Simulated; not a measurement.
# C3H9B: molecular dynamics, part 2 of 2

Purpose: to follow the molecule's vibrations and see whether its bonds hold. The start is relaxed first. Runs: 150 steps of 0.5 fs at constant energy, with velocities drawn for 3000 K; 150 steps of 1 fs at constant energy, with velocities drawn for 500 K. SMILES of the start: CB(C)C.

RKS PBE/6-31G*. The steps go on from the part before.

### 6 Snapshots as a file

Positions (Å) and forces (eV/Å):

```xyz
13
time_fs=9.5 T=1294 dE=2.4437
B     0.111   -0.107    0.104   -0.822    0.316   -3.446
C     0.020    0.047    1.644   -2.797   -0.284   -2.763
H    -0.958   -0.479    1.680   -0.217    0.620    1.193
H     0.580   -0.134    2.477    2.533   -1.405    2.054
H    -0.095    1.124    1.719   -0.934    0.913   -0.090
C     1.426   -0.005   -0.832   -0.935    4.606    2.087
H     1.864   -0.753   -1.308    1.373   -4.843   -2.267
H     1.469    0.741   -1.724   -0.657   -0.402    1.495
H     2.272    0.240   -0.148   -0.115    0.542   -0.113
C    -1.511    0.007   -0.881    1.371   -2.655    2.031
H    -2.053   -1.103   -0.980    1.484    2.425    0.176
H    -2.238    0.579   -0.203    0.708   -0.032   -1.457
H    -1.177    0.329   -1.918   -0.992    0.198    1.100
13
time_fs=19.0 T=1233 dE=2.5243
B     0.131   -0.183   -0.008   -2.132    1.260    1.766
C    -0.015    0.088    1.689   -2.736   -2.472   -2.018
H    -0.992   -0.415    2.155    1.885   -0.303   -0.839
H     0.750    0.064    2.463    0.393    0.527   -0.124
H    -0.663    0.941    1.536    0.513    1.979    0.262
C     1.510   -0.045   -0.851   -2.413    2.300    0.562
H     1.770   -0.982   -1.333    0.410   -0.018   -0.700
H     1.159    0.855   -1.528    0.890   -1.838    0.222
H     2.297    0.416   -0.226    0.174   -0.658    0.002
C    -1.489    0.008   -0.813   -0.237    0.092   -1.040
H    -1.798   -1.000   -1.462    0.436    2.461    1.694
H    -2.440    0.587   -0.351    1.616   -2.294    0.488
H    -1.483    0.861   -1.570    1.202   -1.037   -0.275
13
time_fs=28.0 T=1643 dE=1.9433
B     0.020   -0.171   -0.027    1.092    0.620    1.155
C    -0.150    0.084    1.614    3.263    2.378    0.041
H    -0.428   -0.717    2.393   -0.374    1.307   -1.135
H     0.940    0.487    1.998   -1.923   -1.260   -0.602
H    -0.648    1.182    1.612   -0.049   -2.521    0.516
C     1.485   -0.045   -0.808   -1.472   -2.273   -2.473
H     1.724   -1.031   -1.536   -0.509    1.743    2.130
H     1.194    0.585   -1.714    0.803    0.276    0.990
H     2.438    0.224   -0.296   -0.614    0.084   -0.212
C    -1.369    0.046   -0.754    0.076   -2.395   -0.162
H    -1.609   -0.652   -1.589    0.369   -0.216    0.090
H    -2.151   -0.241    0.044    0.365    1.735   -1.288
H    -1.210    0.966   -1.359   -1.027    0.522    0.949
13
time_fs=37.5 T=1469 dE=2.1939
B    -0.007   -0.106    0.033    1.804    0.245   -1.875
C    -0.148    0.134    1.488    1.554    1.992    4.141
H    -0.095   -0.725    2.182    0.240   -0.212   -0.232
H     0.955    0.597    1.530   -2.096   -0.022    1.346
H    -1.049    0.794    2.012    2.167   -1.198   -1.708
C     1.353   -0.088   -0.806    2.154   -3.869    0.666
H     1.622   -1.217   -1.292   -0.954    2.689    0.851
H     1.514    0.633   -1.572   -0.830    0.780   -1.531
H     2.311    0.099   -0.272   -0.201   -0.251    0.737
C    -1.238   -0.001   -0.744   -2.880    2.458    3.391
H    -1.247   -0.407   -1.657   -0.654   -1.311   -4.140
H    -2.005   -0.309   -0.009   -0.627   -0.710   -0.737
H    -1.458    1.112   -0.640    0.322   -0.590   -0.909
13
time_fs=47.0 T=2268 dE=1.0492
B     0.069   -0.022   -0.005   -3.010    0.405    0.544
C    -0.033    0.204    1.530   -1.034    1.251    0.529
H     0.291   -0.783    1.808    0.551   -1.081    1.034
H     0.593    0.990    2.070   -0.472   -0.903   -0.607
H    -1.124    0.274    1.836    1.021    0.143    0.052
C     1.328   -0.169   -0.771    0.509   -2.749    0.810
H     1.222   -1.224   -1.197    0.626    1.030    0.150
H     1.321    0.553   -1.522    0.645    1.400   -1.745
H     2.038   -0.091    0.033    1.709    0.045   -0.308
C    -1.293   -0.025   -0.779   -0.609    0.874    1.351
H    -1.227    0.053   -1.820    0.414    0.086   -2.252
H    -2.180   -0.636   -0.621   -0.114   -0.655    0.688
H    -1.638    0.970   -0.416   -0.236    0.154   -0.245
13
time_fs=56.0 T=1801 dE=1.7213
B    -0.010    0.077   -0.028    0.796    0.206    1.323
C     0.071    0.246    1.631   -0.518   -2.576   -4.638
H     0.701   -0.621    1.810    0.601   -0.254    0.732
H     0.144    0.971    2.331    1.305    3.224    1.973
H    -0.911   -0.047    1.826   -2.395   -1.178    0.787
C     1.375   -0.268   -0.723    0.220    3.579    0.966
H     1.245   -1.119   -1.238   -0.407   -4.228   -2.006
H     1.435    0.397   -1.617    0.293    0.372    0.304
H     2.365   -0.295   -0.202   -0.740    0.225   -0.005
C    -1.424   -0.015   -0.850    2.134    3.257   -1.597
H    -1.171    0.484   -1.930   -0.391   -1.366    1.814
H    -1.865   -0.997   -1.056   -0.402    0.101    0.353
H    -2.030    0.843   -0.431   -0.496   -1.360   -0.004
13
time_fs=65.5 T=1614 dE=1.9817
B    -0.067    0.174    0.038    1.096   -1.670   -0.374
C     0.081    0.212    1.661    2.335   -0.725   -0.378
H     1.111   -0.144    2.122   -1.341    0.218   -1.454
H     0.047    1.156    2.181   -0.987    0.918    0.216
H    -0.616   -0.511    2.059   -0.960   -0.149    0.568
C     1.405   -0.362   -0.749    0.338    3.547   -0.469
H     1.315   -1.293   -1.245   -0.624   -1.449   -0.890
H     1.698    0.394   -1.609   -0.887   -1.071    0.912
H     2.451   -0.427   -0.294   -1.407    0.171    0.727
C    -1.490    0.099   -0.912    2.901   -1.549   -1.523
H    -1.165    0.563   -2.028   -1.596   -0.859    2.792
H    -1.473   -1.040   -1.154    0.696    1.012   -0.014
H    -2.543    0.030   -0.544    0.436    1.607   -0.112
13
time_fs=75.0 T=1174 dE=2.6123
B    -0.056    0.148    0.079   -0.360   -1.369   -1.808
C     0.094    0.173    1.678    0.234    2.018   -0.374
H     1.274    0.398    1.842   -2.622   -0.462    0.320
H    -0.551    1.190    1.767    1.379   -1.719    0.693
H    -0.338   -0.612    2.408    0.618    1.116   -1.157
C     1.373   -0.379   -0.792   -2.563    0.471   -0.059
H     1.114   -1.446   -1.220    0.587    1.707    0.692
H     1.648    0.326   -1.698    0.127   -1.266    1.898
H     1.956   -0.483    0.145    1.194    0.072   -1.184
C    -1.419    0.125   -0.914    0.669    0.572   -1.081
H    -1.694    0.840   -1.833    1.796   -0.997    1.459
H    -0.822   -0.773   -1.318   -1.854    0.405   -0.490
H    -2.501   -0.070   -0.699    0.796   -0.548    1.091
```

Reading of run 1. The temperature starts at 3000 K and averages 1700 K in the second half, where it ranges from 1126 to 2384 K. About half is expected from a start at a minimum: kinetic energy passes into potential energy until both shares match. The total energy strays from its start by at most 1.62 meV/atom, 0.9 % of the mean kinetic energy, so a step of 0.5 fs is short enough over this time. The bonding pattern survives the run.

### 7 Run 2

150 steps of 1 fs at constant energy, with velocities drawn for 500 K, starting from the last frame of an earlier run, with new velocities. H is given a mass of 2.014 u.

Contents of input.yaml:

```yaml
crystal:
  periodic: [false, false, false]
  atoms:
    - { symbol: B, position_ang: [-0.05594, 0.147919, 0.07873] }
    - { symbol: C, position_ang: [0.09392, 0.1732, 1.677699] }
    - { symbol: H, position_ang: [1.273768, 0.397971, 1.84165] }
    - { symbol: H, position_ang: [-0.551156, 1.190391, 1.767363] }
    - { symbol: H, position_ang: [-0.338111, -0.612144, 2.407765] }
    - { symbol: C, position_ang: [1.373526, -0.379313, -0.79239] }
    - { symbol: H, position_ang: [1.113712, -1.445922, -1.220364] }
    - { symbol: H, position_ang: [1.64781, 0.325451, -1.697709] }
    - { symbol: H, position_ang: [1.956549, -0.483514, 0.145179] }
    - { symbol: C, position_ang: [-1.418557, 0.124778, -0.914308] }
    - { symbol: H, position_ang: [-1.694477, 0.839761, -1.833062] }
    - { symbol: H, position_ang: [-0.821727, -0.773103, -1.318303] }
    - { symbol: H, position_ang: [-2.500589, -0.070143, -0.69867] }
basis:
  gaussian: { orbitals: "6-31G*" }
hamiltonian:
  xc: pbe
md:
  timestep: 1.0
  n_steps: 150
  ensemble: nve
  temperature: 500.0
  initial_velocities: maxwell_boltzmann
  seed: 783668
  masses: [{ species: H, mass: 2.014 }]
```

Launch:

```bash
dft run input.yaml --threads 1 --pin off --max-ram 2048MiB --backend cpu --events-out ev --progress --plain --runs-dir out
```

Output (excerpt; [...] marks lines left out):

```text
Warning: RAYON_NUM_THREADS=1 ignored (pool sized by the plan → 1); use --threads N
[...]
Functional definition: PBE
[...]
1046 factors; their error is unknown
[...]
mean field -3925.86594111 eV, -144.2729122885 hartree, gradient 2.9e-5 eV, S^2 0.000000; 0 other end points of the search recorded, 0 dependent functions left out
[...]
reference -3925.86596480 eV, -144.2729131587 hartree; 16, 16 occupied and 62, 62 virtual orbitals, 1046 factors
md step     0: t =     0.00 fs  T =   500.0 K  F+E_penalty+E_count = -3925.86594111 eV  E_kin = 0.710930 eV  conserved = -3925.15501112 eV  (26 SCF iters)
[...]
md step    18: t =    18.00 fs  T =  1394.3 K  F+E_penalty+E_count = -3927.15033317 eV  E_kin = 1.982448 eV  conserved = -3925.16788469 eV  (28 SCF iters)
[...]
md step    36: t =    36.00 fs  T =  1241.0 K  F+E_penalty+E_count = -3926.93325760 eV  E_kin = 1.764585 eV  conserved = -3925.16867276 eV  (28 SCF iters)
[...]
md step    54: t =    54.00 fs  T =  1355.4 K  F+E_penalty+E_count = -3927.09781156 eV  E_kin = 1.927143 eV  conserved = -3925.17066902 eV  (28 SCF iters)
[...]
md step    72: t =    72.00 fs  T =  1065.6 K  F+E_penalty+E_count = -3926.67232157 eV  E_kin = 1.515176 eV  conserved = -3925.15714553 eV  (27 SCF iters)
md step    73: t =    73.00 fs  T =   940.3 K  F+E_penalty+E_count = -3926.49219309 eV  E_kin = 1.336905 eV  conserved = -3925.15528828 eV  (27 SCF iters)
md step    74: t =    74.00 fs  T =   902.9 K  F+E_penalty+E_count = -3926.44536740 eV  E_kin = 1.283764 eV  conserved = -3925.16160309 eV  (27 SCF iters)
```

### 8 The output, continued: dynamics from the last frame of an earlier run

The log, continued (excerpt; [...] marks lines left out):

```text
md step    75: t =    75.00 fs  T =   901.3 K  F+E_penalty+E_count = -3926.44695826 eV  E_kin = 1.281506 eV  conserved = -3925.16545211 eV  (27 SCF iters)
[...]
md step    94: t =    94.00 fs  T =  1149.6 K  F+E_penalty+E_count = -3926.79783026 eV  E_kin = 1.634587 eV  conserved = -3925.16324304 eV  (28 SCF iters)
[...]
md step   113: t =   113.00 fs  T =  1249.5 K  F+E_penalty+E_count = -3926.93794524 eV  E_kin = 1.776641 eV  conserved = -3925.16130459 eV  (27 SCF iters)
[...]
md step   132: t =   132.00 fs  T =  1474.9 K  F+E_penalty+E_count = -3927.26975751 eV  E_kin = 2.097127 eV  conserved = -3925.17263087 eV  (28 SCF iters)
[...]
md step   149: t =   149.00 fs  T =  1282.7 K  F+E_penalty+E_count = -3926.98769562 eV  E_kin = 1.823863 eV  conserved = -3925.16383220 eV  (27 SCF iters)
[...]
Atom 3 at    -0.734218     0.774100     1.879955 Å, force    -1.988237    -0.542573     1.108719 eV/Å
Atom 4 at     0.460151    -0.615582     2.180809 Å, force    -0.188590    -1.462680     1.336316 eV/Å
Atom 5 at     1.315419    -0.141620    -0.766314 Å, force    -0.765958    -2.473335    -2.659184 eV/Å
Atom 6 at     1.519841     0.218766    -1.864525 Å, force    -1.275449    -1.037928     1.280698 eV/Å
Atom 7 at     2.105792     0.333458    -0.338913 Å, force     2.406465     2.074247     2.352267 eV/Å
Atom 8 at     1.731868    -1.203787    -0.655112 Å, force    -0.490239     0.516582    -0.595001 eV/Å
Atom 9 at    -1.392686     0.010494    -0.792276 Å, force    -1.256274     0.455683    -1.613463 eV/Å
Atom 10 at    -1.595870    -0.915428    -1.423060 Å, force    -0.129307     0.187304     1.000641 eV/Å
Atom 11 at    -2.392127     0.395487    -0.306373 Å, force     1.674186    -0.859816    -0.675868 eV/Å
Atom 12 at    -1.191897     0.649544    -1.742416 Å, force    -0.101491    -0.142350     1.461498 eV/Å
Dipole moment:     0.074728    -0.008629     0.051228 e Å
```

Wall time 5.6 min (1 thread of Arm Neoverse V2, shared host); peak memory 0.094 GiB.

### 9 What the atoms did

The trajectory, every 8 steps (energies from step 0):

```tsv
time (fs)	T (K)	potential energy change (meV/atom)	total energy change (meV/atom)
0.0	500	0.0	0.00
8.0	1476	-107.7	-0.95
16.0	1191	-75.7	-0.12
24.0	1220	-79.6	-0.93
32.0	785	-31.4	-0.22
40.0	1348	-93.8	-1.03
48.0	1075	-63.3	-0.40
56.0	1106	-66.9	-0.60
64.0	1153	-72.0	-0.57
72.0	1066	-62.0	-0.16
80.0	1150	-71.6	-0.51
88.0	982	-52.5	0.24
96.0	1234	-80.8	-0.52
104.0	922	-46.1	0.12
112.0	1094	-65.3	-0.29
120.0	1152	-71.6	-0.27
128.0	1120	-68.0	-0.20
136.0	1194	-76.6	-0.68
144.0	1080	-63.9	-0.50
150.0	1281	-86.1	-0.60
```

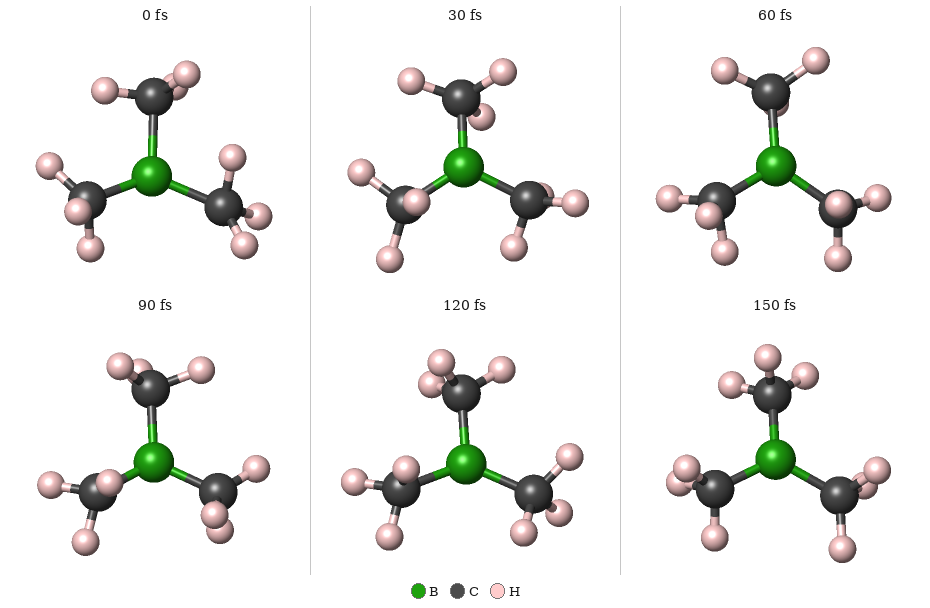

The system at six times, viewed from a chosen angle. Sticks join atoms within a bonding distance in each frame.

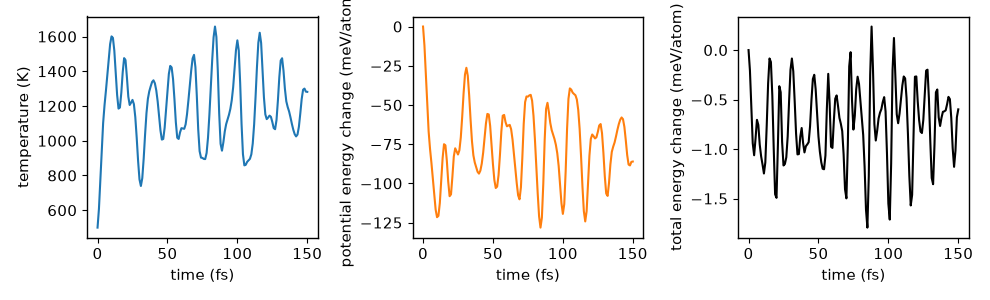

Traces against time; each panel has its own scale.

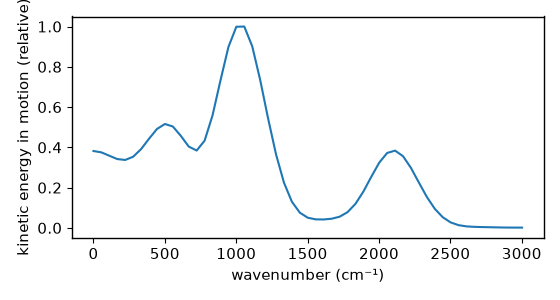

Power spectrum of the mass-weighted velocities; a run of 150 fs resolves no finer than about 440 cm⁻¹.

Maxima of the velocity power spectrum (cm⁻¹, relative height; resolution about 440 cm⁻¹): 500 (52), 1060 (100), 2110 (38).

### 10 Positions and forces

Positions (Å) and forces (eV/Å):

```xyz
13
time_fs=19.0 T=1476 dE=-1.4061
B    -0.048   -0.046   -0.018   -0.488    1.104    1.969
C     0.016    0.311    1.559    0.938   -1.022    1.113
H     1.081    0.404    1.931   -0.439   -0.388   -0.579
H    -0.432    1.084    2.211   -0.907    0.209   -0.852
H    -0.350   -0.658    2.047    0.258    0.592   -0.337
C     1.301   -0.331   -0.655    2.422    0.202   -4.175
H     1.237   -1.233   -1.299   -0.393   -0.105   -0.282
H     1.628    0.458   -1.504   -1.370   -0.998    1.238
H     2.328   -0.454   -0.325    0.156    0.026    1.842
C    -1.353    0.010   -0.902    0.291    2.121    0.368
H    -0.954    0.870   -1.637   -1.394   -1.574    0.946
H    -1.772   -0.847   -1.415    0.450   -0.514   -0.786
H    -2.218    0.359   -0.278    0.476    0.349   -0.466
13
time_fs=38.0 T=1313 dE=-1.1660
B     0.029   -0.152    0.028   -0.257    0.187   -0.502
C    -0.006    0.351    1.526   -1.337   -3.192   -3.509
H     0.927    0.366    1.905    3.276    1.035    2.162
H    -0.812    0.973    1.720   -1.285    1.872    1.044
H    -0.371   -0.673    1.753   -0.291   -0.398    0.712
C     1.370   -0.376   -0.773   -1.649    0.623    2.304
H     1.406   -1.129   -1.506    0.328   -1.043   -1.267
H     1.207    0.620   -1.169    0.587    0.807   -0.955
H     2.147   -0.303   -0.046    1.473   -0.319    0.209
C    -1.321    0.027   -0.759    0.744    1.533   -1.269
H    -0.982    0.536   -1.743   -0.306    0.143    1.253
H    -1.987   -0.650   -1.259   -0.598   -1.345    0.378
H    -1.867    0.743   -0.126   -0.685    0.097   -0.559
13
time_fs=56.0 T=1106 dE=-0.8700
B     0.012   -0.106   -0.029    1.233    0.707   -0.781
C    -0.012    0.157    1.514   -1.277    1.963   -1.759
H     0.617    0.746    2.092    3.199    0.321    1.011
H    -0.747    0.957    1.568   -1.448    0.192   -0.165
H    -0.436   -0.559    2.118   -1.007   -2.386    1.650
C     1.456   -0.376   -0.789   -1.245   -3.160    1.371
H     1.592   -0.939   -1.747   -0.483   -0.474    0.661
H     1.557    0.547   -1.198    0.775    4.008   -1.102
H     2.310   -0.584   -0.095   -0.509    0.093   -0.411
C    -1.390    0.158   -0.768    0.442   -0.648    1.718
H    -1.304    0.440   -1.790    0.088   -1.027   -1.790
H    -1.732   -0.898   -0.430   -0.405    0.906   -1.361
H    -2.166    0.904   -0.456    0.637   -0.495    0.958
13
time_fs=75.0 T=901 dE=-0.5810
B     0.101    0.048   -0.110   -2.418   -0.435    1.946
C    -0.158    0.203    1.623    1.766    0.384   -2.994
H     0.935    0.331    1.871   -0.827    1.687    0.623
H    -1.022    0.936    1.813    1.642   -0.695    0.407
H    -0.216   -0.724    2.174   -1.147   -1.026   -0.007
C     1.451   -0.254   -0.809    1.002   -3.052   -0.040
H     1.147   -1.030   -1.629    0.791    1.653    0.414
H     2.182    0.510   -1.093   -0.495    0.517   -0.821
H     2.193   -0.898   -0.208   -1.030    0.520    0.129
C    -1.334    0.118   -0.853   -0.443   -2.564    2.677
H    -1.627   -0.252   -1.828    0.324    1.490   -1.369
H    -1.991   -0.762   -0.386    1.416    0.987    0.310
H    -1.820    0.910   -0.252   -0.581    0.535   -1.275
13
time_fs=94.0 T=1150 dE=-0.9319
B     0.014    0.122   -0.017    0.285   -0.072   -0.794
C     0.016    0.236    1.498   -1.866    0.057    2.491
H     0.889    0.661    2.085   -0.234   -1.516   -0.506
H    -0.866    0.668    2.095    0.491    0.075   -1.196
H    -0.398   -0.889    1.571    1.781    1.260    0.589
C     1.370   -0.292   -0.749    0.940    2.321   -1.686
H     1.158   -0.627   -1.802    0.096   -0.516    0.789
H     2.149    0.637   -1.056   -1.523   -2.197    1.579
H     1.785   -1.087   -0.083    0.592    0.397   -0.671
C    -1.361   -0.034   -0.765    1.419    0.818   -1.541
H    -1.090   -0.112   -1.881   -0.890   -1.769    1.098
H    -2.054   -0.661   -0.157   -0.143    0.138   -1.179
H    -1.723    0.971   -0.945   -0.949    1.003    1.026
13
time_fs=112.0 T=1094 dE=-0.8489
B    -0.025    0.157    0.037    0.538   -1.236   -3.095
C     0.086    0.270    1.533   -0.298   -1.654    2.511
H     0.988    0.364    2.199   -0.231    1.256   -0.863
H    -0.857    0.751    1.976    1.109   -1.174    0.175
H     0.231   -0.941    1.665   -1.673    1.812   -0.176
C     1.286   -0.286   -0.791    1.600    2.779    3.041
H     1.303   -0.550   -1.841    0.035    0.480   -0.572
H     2.066    0.604   -0.360   -1.466   -1.677   -2.007
H     1.796   -1.070   -0.237    0.119   -0.929    0.248
C    -1.371    0.022   -0.863    0.226   -0.796    0.575
H    -1.207   -0.798   -1.599    0.398    1.057   -0.755
H    -2.219   -0.467   -0.420   -0.860   -0.325    1.693
H    -1.896    0.914   -1.216    0.501    0.409   -0.775
13
time_fs=131.0 T=1462 dE=-1.3840
B    -0.064    0.032   -0.117   -0.026   -0.279    3.504
C     0.077    0.211    1.635   -1.003   -1.619   -1.367
H     1.075    0.778    1.570   -1.213   -0.809    1.579
H    -0.787    0.525    2.335    1.182    0.827   -1.256
H     0.069   -0.905    2.077    1.175    1.760   -1.130
C     1.395   -0.195   -0.697   -0.965    0.319   -1.665
H     1.240   -0.162   -1.798    0.556    0.059   -0.061
H     2.194    0.547   -0.440   -0.360   -0.652    0.176
H     1.669   -1.252   -0.513    0.328    0.212    0.349
C    -1.446   -0.029   -0.889    0.978    0.718    0.696
H    -1.483   -0.859   -1.591   -0.248   -0.371   -0.367
H    -2.290   -0.001   -0.178   -0.077   -0.108   -0.353
H    -1.426    0.908   -1.487   -0.328   -0.057   -0.106
13
time_fs=150.0 T=1281 dE=-1.1189
B    -0.057   -0.132    0.050    0.208    1.248   -2.525
C     0.020    0.100    1.543    2.098    3.175    0.463
H     0.823    0.935    1.737   -0.190   -1.138   -0.935
H    -0.734    0.774    1.880   -1.988   -0.543    1.109
H     0.460   -0.616    2.181   -0.189   -1.463    1.336
C     1.315   -0.142   -0.766   -0.766   -2.473   -2.659
H     1.520    0.219   -1.865   -1.275   -1.038    1.281
H     2.106    0.334   -0.339    2.406    2.074    2.352
H     1.732   -1.204   -0.655   -0.490    0.517   -0.595
C    -1.393    0.011   -0.792   -1.256    0.456   -1.613
H    -1.596   -0.915   -1.423   -0.129    0.187    1.001
H    -2.392    0.396   -0.306    1.674   -0.860   -0.676
H    -1.192    0.649   -1.742   -0.102   -0.142    1.462
```

On run 2: The temperature starts at 500 K and averages 1195 K in the second half, where it ranges from 858 to 1657 K; the start was no minimum (force components up to 2.6 eV/Å), and the potential energy that it sheds (77 meV/atom) turns into motion, which in so few atoms is no thermal temperature. The total energy strays from its start by at most 1.79 meV/atom, 1.4 % of the mean kinetic energy, which is good for a step of 1 fs. The bonding pattern survives the run.

### 11 Summary of results

What follows sums up all 2 parts.

| quantity | value |
| --- | --- |
| relaxation of the start | 10 moves, 0.108 eV lower |
| run 1: length | 150 steps of 0.5 fs |
| run 1: temperature, first and last step | 3000 and 1174 K |
| run 1: temperature, second half | mean 1700 K, from 1126 to 2384 K |
| run 1: potential energy, second half | +143 meV/atom from this run's first step |
| run 1: largest change of the total energy | 1.62 meV/atom |
| run 1: bonds formed or broken | 0 |
| run 2: length | 150 steps of 1 fs |
| run 2: temperature, first and last step | 500 and 1281 K |
| run 2: temperature, second half | mean 1195 K, from 858 to 1657 K |
| run 2: potential energy, second half | -77 meV/atom from this run's first step |
| run 2: largest change of the total energy | 1.79 meV/atom |
| run 2: bonds formed or broken | 0 |

What this shows: Mean temperatures of the second halves: 1700 K, 1195 K. No bond formed or broke in any run. Averages from a run of 150 fs with 13 atoms are rough. The nuclei move classically, without zero-point motion, which matters most for hydrogen.
